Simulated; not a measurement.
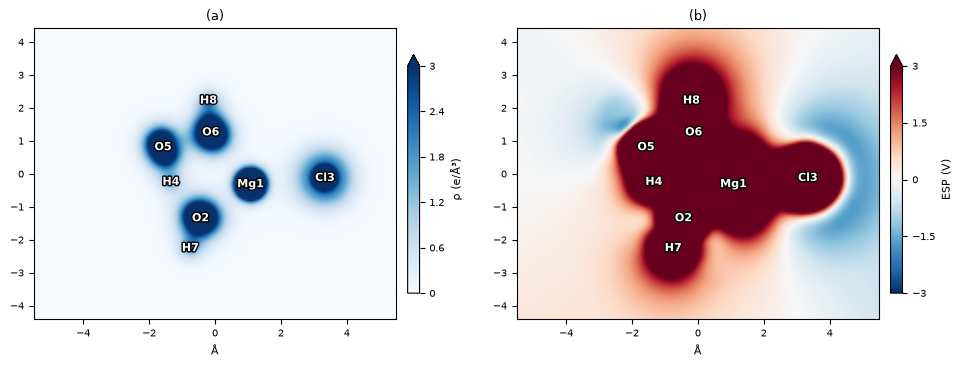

Figure 1: ClH$_{2}$MgO$_{2}$···OH. (a) electron density; (b) molecular electrostatic potential on the molecular plane.

Theory: UKS PBE0-D4/6-31G.

Input file:

```
crystal:
  periodic: [false, false, false]
  atoms:
    - { symbol: Mg, position_ang: [-0.778645, -0.048199, -1.080331] }
    - { symbol: O, position_ang: [1.185934, -0.39557, -1.148985] }
    - { symbol: Cl, position_ang: [-2.970772, 0.148967, -1.609595] }
    - { symbol: H, position_ang: [1.438334, -0.029264, 1.063484] }
    - { symbol: O, position_ang: [0.855379, 0.219819, 1.81994] }
    - { symbol: O, position_ang: [-0.454479, 0.267623, 1.044036] }
    - { symbol: H, position_ang: [1.804228, -0.589913, -1.864312] }
    - { symbol: H, position_ang: [-1.079979, 0.426437, 1.775762] }
magnetization:
  spin_polarized: true
basis:
  gaussian: { orbitals: "6-31G" }
hamiltonian:
  xc: pbe0
  dispersion: d4
relax:
  f_tol: 0.03
  max_steps: 50
output:
  orbitals: {}
```

Command:

```sh
dft run input.yaml --threads 2 --pin off --max-ram 3072MiB --backend cpu --events-out ev --progress --plain --runs-dir out
```

The fields are those of the run's last geometry, not of the input's.

What do the fields say about this system?

- The section cuts through Mg, O, Cl and H sites.
- O5···O6 (1.52 Å): the density falls to about 1.4 e/Å³ on the way.
- Mg–O (1.84 Å): ρ at the midpoint is about 0.49 e/Å³.
- Mg–Cl (2.27 Å): ρ is about 0.41 e/Å³ halfway.
- O–H (0.96 Å): the density is about 3.5 e/Å³ at the midpoint.
- Mg–O (1.99 Å): the density is about 0.33 e/Å³ at the midpoint.
- Outside the dense part of the complex the potential is most negative (−1.7 V) near Cl3.

The PBE0-D4/6-31G relaxation behind this (8 atoms in its input) took 30 s of wall time on 2 threads of Intel Xeon Platinum 8259CL (Skylake/Cascade Lake), with a peak memory of 0.21 GiB. The host was shared, so the time is rough. The program was a development build.
